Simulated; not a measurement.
# Run report: Ge, single-point calculation

System: Ge (Im-3m, 1 atom in the cell).
Method: DFT, PBE, PAW with the program's default frozen-core files, scalar-relativistic, no spin polarisation.

Its volume is 0.91 times that of the source entry. It belongs to a series of runs on one base structure; here: volume scaled by 0.906, to set the pressure. Figures and captions count atoms from 1; the log counts them from 0 in places.

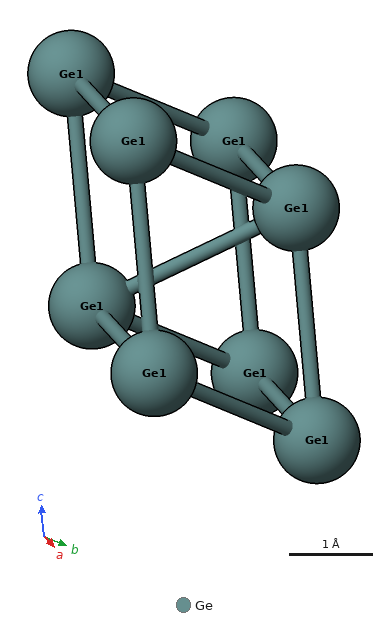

*The structure as given in the input (ball-and-stick view of the cell of the calculation, seen slightly off an axis; atoms are numbered from 1 in the order of the input).*

Near neighbours in the crystal (not all of them lie inside the picture): Ge has 8 Ge at 2.82 Å.

Results in brief:

| quantity | value |
| --- | --- |
| outcome | converged |
| space group (tolerance 0.01 Å) | Im-3m (229) |
| electrons treated | 14 |
| free energy | −4294.6068 eV |
| Fermi energy | 12.429 eV |
| pressure | 8.17 GPa |
| largest force (length of the vector) | under 0.001 eV/Å |
| hardware | 1 thread of Intel Xeon (Sapphire Rapids), 64 GiB of memory available, shared host |
| wall time | 1.9 s |
| peak memory | 0.35 GiB |

Notes:

The cell is under a pressure of 8.2 GPa at this level, so it is not at its equilibrium volume.

Input:
```yaml
crystal:
  lattice:
    - [-1.6305980556, 1.6305980556, 1.6305980556]
    - [1.6305980556, -1.6305980556, 1.6305980556]
    - [1.6305980556, 1.6305980556, -1.6305980556]
  atoms:
    - { symbol: Ge, position: [0.0, 0.0, 0.0] }
kpoints:
  mp_grid: { grid: [17, 17, 17] }
scf:
  occupations: { method: fermi_dirac, width: 0.05 }
hamiltonian:
  xc: pbe
  pseudopotentials: { kind: paw }
output:
  forces: true
  stress: true
  eigenvalues: true
  write_density: true
  write_potential: true
  elf: true
  volumetric_format: npy
```

Launch command:
```bash
dft run input.yaml --threads 1 --pin off --max-ram 3584MiB --backend cpu --events-out ev --progress --plain --runs-dir out
```

Log:
```
Engine: dft, x86_64-unknown-linux-gnu
Pseudopotentials: kind: paw
Pseudopotential: Ge, paw, valence charge 14, recommended cutoff 420 eV (normal), Ge.paw
Functional definition: PBE
  parameter kappa = 0.804
  parameter beta = 0.06672455060314922
  exchange = pbe_x(kappa = kappa, mu = beta*pi^2/3)
  correlation = pbe_c(beta = beta)
Crystal: 1 atoms, lattice volume = 17.342 Å³
Basis set: ecut = 420 eV, 321 PW (Γ), exchange–correlation on 40×40×40 points (8 copies of the dense FFT grid, shifted against one another)
Bands: 11, of which v1, the nominal top of the filled ones, is band 7 counted from 1 (6 counted from 0)
Symmetry: 48 space group operations
Space group: Im-3m (ITA 229), of the structure as read, at distance tolerance 2.6e-5 Å
k-points: 165 of 4913
Non-local potential: Ge, projectors of the file, l = 0: 2, l = 1: 2, l = 2: 3, l = 3: 1
PAW form: soft (Blöchl's): semilocal exchange-correlation on the pseudo side does not see the compensation charge
PAW one-centre angular grid: Ge, 590 points (default); XC on 64 Gauss nodes
Initial density: superposition of atomic densities (neutral atoms: chi_scale 0, normalization atom), corrected by the library's trained network
Initial wavefunctions: pseudopotential atomic-orbital guess
Functional: x = pbe(κ = 0.804, μ = 0.2195149727645171), c = pbe(β = 0.06672455060314922)
SCF iter   1: F=—  HF=-4294.606836 eV  |F-HF|=—  |Δ(HF+E_count)|=         —  Δρ=1.14e-3  dr2=5.55e-5  ethr=1.77e-3  ⟨swp⟩=5.4  Hψ=9983  notcnv=0
preconditioner: auto → none  [insulator: Δε(μ)=0.202 eV  Ē_g=27.627 eV  σ=0.050 eV  W_gap=0.76  n_scr=0 (ndim 8)  ℏωp=33.4 eV  f_vac=0.000  D(μ)=0.12/eV (n_scr^D=0)  ε∞_Penn≈2.5]
SCF iter   2: F=—  HF=-4294.606796 eV  |F-HF|=—  |Δ(HF+E_count)|=   3.98e-5  Δρ=4.89e-4  dr2=2.00e-5  ethr=3.96e-7  ⟨swp⟩=2.0  Hψ=4223  notcnv=0
SCF iter   3: F=—  HF=-4294.606807 eV  |F-HF|=—  |Δ(HF+E_count)|=   1.02e-5  Δρ=2.56e-4  dr2=2.35e-6  ethr=1.43e-7  ⟨swp⟩=2.0  Hψ=2930  notcnv=0
SCF iter   4: F=—  HF=-4294.606813 eV  |F-HF|=—  |Δ(HF+E_count)|=   6.48e-6  Δρ=7.68e-5  dr2=5.58e-7  ethr=1.68e-8  ⟨swp⟩=2.0  Hψ=2105  notcnv=0
SCF iter   5: F=—  HF=-4294.606813 eV  |F-HF|=—  |Δ(HF+E_count)|=   4.17e-7  Δρ=2.94e-5  dr2=7.72e-8  ethr=3.98e-9  ⟨swp⟩=2.0  Hψ=2930  notcnv=0
SCF iter   6: F=-4294.606813 eV  HF=-4294.606813 eV  |F-HF|=4.00e-8  |Δ(HF+E_count)|=   1.06e-7  Δρ=1.13e-5  dr2=1.14e-8  ethr=5.52e-10  ⟨swp⟩=7.4  Hψ=9532  notcnv=0
SCF 1 converged in 6 iterations: F = -4294.606813 eV  dr2 = 1.14e-8
  greatest PAW one-centre occupation: 0.998 electrons in one spin orbital (limit 2), on the Ge atom at site 0 (counted from 0), in its partial waves of l = 2
```

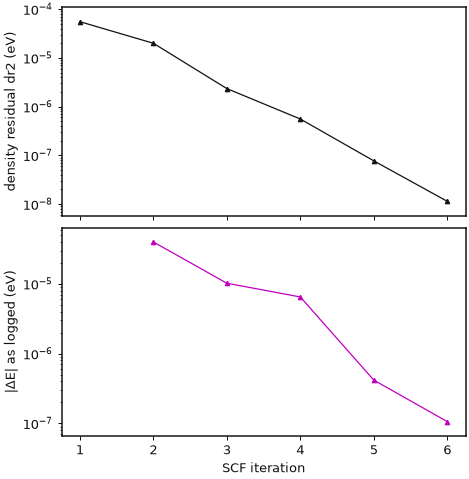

*Convergence of the self-consistent field: density residual dr2 and size of the energy change against the SCF iteration.*

The residual falls at every step.

```
SCF converged after 6 iterations
Free energy (F): -4294.606813 eV
Harris-Foulkes:  -4294.606813 eV  (|F-HF|=4.00e-8)
Internal energy: -4294.605473 eV  (E = F + TS)
E sigma→0 (E₀):  -4294.606143 eV
Entropy (-TS):   -0.001339 eV (-1.339 meV/atom)
Fermi energy:    12.428904 eV
--- Per-component energies (eV) ---
  E_band       = -95.786254
  E_kinetic    = 111.446366
  E_local      = -2057.547165  (includes V_loc(G=0)·N_el)
  E_nonlocal   = 415.583517
  E_hartree    = 903.407912
  E_xc         = -76.229471
  E_vxc        = -65.382158  (∫ρ·V_xc dr)
  E_paw        = -2016.519600  (= ΣΔE_a)
  E_vpaw       = -306.709401  (= ΣTr[D̂ρ^β])
  E_aug_tail   = 0.000279  (compensation charges beyond the density's cutoff)
  E_ewald      = -1574.747311
  E_smearing   = -0.001339  (= −TS)
  E_closure    = 0.000000  (closes the sum)
  Σ components = -4294.606813   (vs F -4294.606813, Δ=0.00e0)
--- Forces (eV/Å), atoms counted from 1 ---
  atom   1  Ge    -0.00000000    -0.00000000     0.00000000
  max |Σ_I F_I| component: 4.93e-32 eV/Å
--- Stress (GPa, compression-positive) ---
        8.172354      -0.000000       0.000000
       -0.000000       8.172354      -0.000000
       -0.000000      -0.000000       8.172354
  P = ⅓ Tr σ = 8.1724 GPa (81.724 kbar)
--- Band table (eV; the first three rows and the last of 165) ---
  k-point 0: bands = ["-12.3749", "-12.3749", "-12.3749", "-12.2655", "-12.2655", "-1.4719", "22.5008", "22.5008", "22.5008", "27.9026", "27.9026"]
  k-point 1: bands = ["-12.3763", "-12.3732", "-12.3691", "-12.2670", "-12.2656", "-1.3742", "21.6739", "22.0802", "22.3871", "27.1462", "27.2552"]
  k-point 2: bands = ["-12.3801", "-12.3688", "-12.3523", "-12.2709", "-12.2659", "-1.0807", "19.7361", "21.1622", "22.0609", "26.0155", "26.0301"]
  k-point 164: bands = ["-12.4016", "-12.4003", "-12.2169", "-12.2169", "-12.2163", "9.9255", "11.9243", "11.9243", "12.0659", "16.7558", "17.1339"]
```

File rho_z.tsv:
```
# z_ang	rho[e/angstrom^3]
# format = dft-planar-average/11
# lattice	-1.630598056	1.630598056	1.630598056
# lattice	1.630598056	-1.630598056	1.630598056
# lattice	1.630598056	1.630598056	-1.630598056
# sites	1
# site	32	0.000000000	0.000000000	0.000000000
0.000000	2.504181e0
0.141214	2.213325e0
0.282428	1.569234e0
0.423642	9.706637e-1
0.564856	5.956170e-1
0.706070	4.022554e-1
0.847284	3.040072e-1
0.988498	2.490124e-1
1.129711	2.177566e-1
1.270925	2.011718e-1
1.412139	1.954467e-1
1.553353	2.011718e-1
1.694567	2.177566e-1
1.835781	2.490124e-1
1.976995	3.040072e-1
2.118209	4.022554e-1
2.259423	5.956170e-1
2.400637	9.706637e-1
2.541851	1.569234e0
2.683065	2.213325e0
```

File v_z.tsv:
```
# z_ang	v_es[eV]	v_tot[eV]
# format = dft-planar-average/11
# xc	pbe
# density_cutoff_ev	1680
# datasets	Ge=:simpson_from_first_knot:soft
# lattice	-1.630598056	1.630598056	1.630598056
# lattice	1.630598056	-1.630598056	1.630598056
# lattice	1.630598056	1.630598056	-1.630598056
# sites	1
# site	32	0.000000000	0.000000000	0.000000000
0.000000	-1.220121e-1	-1.278312e1
0.141214	1.653155e-1	-1.242165e1
0.282428	9.926277e-1	-1.136388e1
0.423642	2.264154e0	-9.703021e0
0.564856	3.856031e0	-7.588276e0
0.706070	5.670700e0	-5.201258e0
0.847284	7.616141e0	-2.755067e0
0.988498	9.485856e0	-4.933240e-1
1.129711	1.093539e1	1.262605e0
1.270925	1.174367e1	2.263575e0
1.412139	1.198366e1	2.563641e0
1.553353	1.174367e1	2.263575e0
1.694567	1.093539e1	1.262605e0
1.835781	9.485856e0	-4.933240e-1
1.976995	7.616141e0	-2.755067e0
2.118209	5.670700e0	-5.201258e0
2.259423	3.856031e0	-7.588276e0
2.400637	2.264154e0	-9.703021e0
2.541851	9.926277e-1	-1.136388e1
2.683065	1.653155e-1	-1.242165e1
```

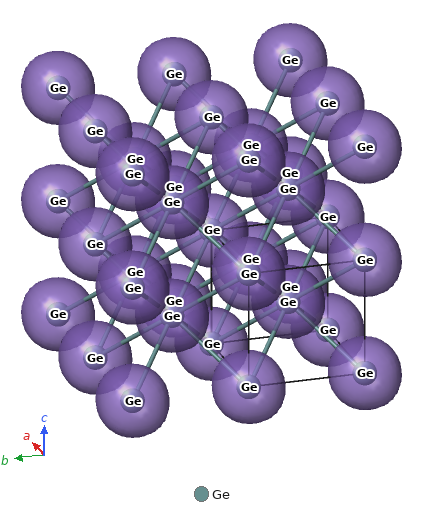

*Isosurface of the valence charge density (pseudo) at 0.4 e/Å³ (purple), seen at an oblique angle. Sticks mark near contacts. The outline is the cell set on symmetry axes.*

At this value the density breaks into separate islands; it holds about 80 % of the electrons treated as valence (semicore included). It is pinched off along the Ge–Ge (2.82 Å) contacts. On the grid the lowest density along these lines, outside the cores, is 0.25 e/Å³ (Ge–Ge, 2.82 Å). The fields are those of the smooth PAW valence density.

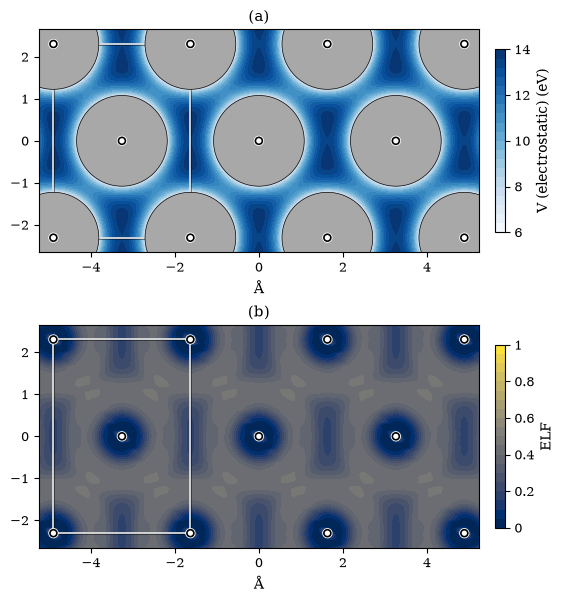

*(a) electrostatic potential (local pseudopotential plus Hartree) felt by an electron; (b) electron localisation function on the (101̄) plane of the conventional cell. Circles mark the nuclei in the plane (Ge). Grey discs, where drawn, cover atomic cores.*

Outside the cores the potential energy rises away from the atoms and is highest about 1.7 Å from the nearest atoms; outside the discs it spans about 7 eV, and its zero is arbitrary.
